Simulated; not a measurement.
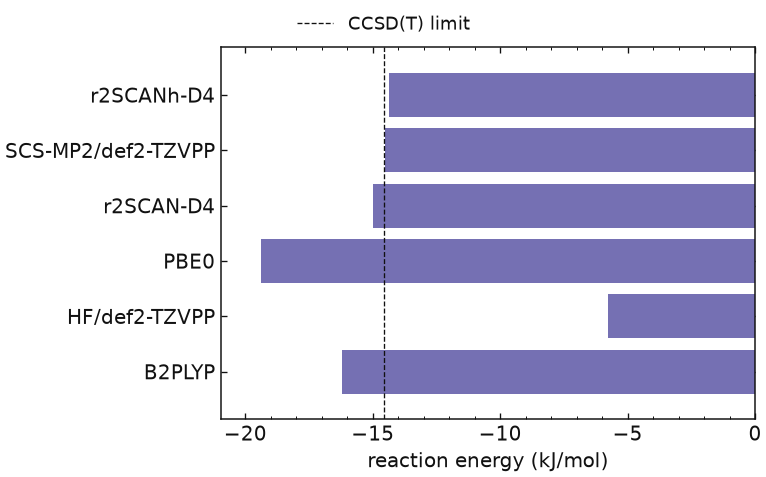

Electronic reaction energy of GeSiH₅OCl (Cl[SiH2][O][GeH3]) + CH₇BSi (BC[SiH3]) → CH₇ClSi₂ ([SiH3]C[SiH2]Cl) + BGeH₅O (B[O][GeH3]) (SMILES in brackets) at several levels (functionals in def2-TZVPP unless a basis is named), isolated molecules at PBE0-D4 triple-zeta geometries, minima by their frequencies, no zero-point or thermal terms. The line is frozen-core CCSD(T) at the basis limit (MP2 extrapolated from triple and quadruple zeta, plus CCSD(T) less MP2 in a smaller set). B2PLYP holds a correlation term that converges slowly with the basis, so part of the distance to the limit is basis error. No dispersion term is added to PBE0 and B2PLYP. The distance of SCS-MP2/def2-TZVPP to the limit includes basis error.

> Which level comes closest to the line (CCSD(T) limit), and which misses most?

Closest SCS-MP2/def2-TZVPP (−14.5 kJ/mol), against −14.5 kJ/mol; farthest HF/def2-TZVPP (−5.8 kJ/mol).

> What do zero-point energy and temperature add?

Zero-point change 0.4 kJ/mol; at 298.15 K and 1 bar the CCSD(T) limit plus thermal terms gives an enthalpy of reaction of −14.6 and a free energy of −11.7 kJ/mol (harmonic PBE0-D4 modes, ideal gas).

Caveats: no scalar relativity up to krypton; outer-core shells are correlated without core-valence functions, which makes the correlated values less sure; one conformer of each flexible molecule.
